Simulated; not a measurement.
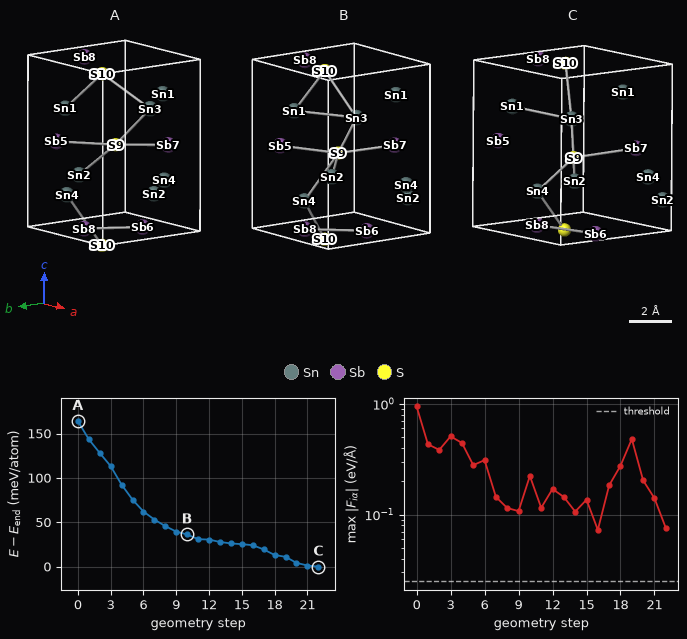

Frames of a relaxation of a crystal of Sn₂Sb₂S (a generated structure, set up in P1) (coarse preliminary run), marked on the history of the run. The picture is a ball-and-stick view of the cell of the calculation, seen from a free direction.

All numbers below come from DFT PBE, scalar-relativistic, plane waves, PAW. Set-up: plane-wave cutoff 420 eV; k-point mesh 4 × 4 × 4; occupations gaussian; smearing width 0.2 eV; no spin polarisation; cell and atoms relaxed; force threshold 0.025 eV/Å; at most 60 steps.

> What happens along the run?

The run was cut off at its time limit before the relaxation converged, so the last structure is only a point on the way. The energy falls by 164 meV per atom in 22 geometry steps. The largest force component goes from 0.95 to 0.076 eV/Å. The pressure goes from 0.32 to −0.04 GPa. Sn3 moves most relative to the cell: 2.20 Å roughly along [−3 3 −1]. By element the largest moves are Sn 2.20 Å, S 0.81 Å, Sb 0.59 Å. The volume changes by +4.0 %, with a 5.916 → 6.163 Å (+4.2 %), b 5.875 → 6.228 Å (+6.0 %), c 8.515 → 8.237 Å (−3.3 %), α 90.1° → 91.2°, β 89.8° → 90.2°, γ 91.5° → 103.4°. Near-neighbour distances that change, for instance: Sn1–Sn3 4.156 → 2.939 Å, Sb6–S10 2.776 → 3.964 Å, Sn4–S9 3.650 → 2.582 Å, Sn3–S9 3.595 → 2.563 Å. New bonds form: Sn1–Sn3 (4.16 → 2.94 Å), Sn2–S10 (3.63 → 2.61 Å), Sn4–S9 (3.65 → 2.58 Å). The space group stays P1 (No. 1). From step 0 to 10: Sn2 moves most (1.30 Å), volume −0.7 %, energy −128 meV per atom. From step 10 to 22: Sn3 moves most (1.02 Å), volume +4.7 %, energy −36.3 meV per atom.

Run time: the PBE cell relaxation behind this (10 atoms in its input) was stopped at its time limit after 9.2 min of wall time on one thread of AMD EPYC 9R45 (Zen 5), with a peak memory of 0.89 GiB. Command: `dft run input.yaml --threads 1 --pin off --max-ram 2560MiB --backend cpu --events-out ev --progress --plain --runs-dir out`. The host was shared, and the program was a development build.
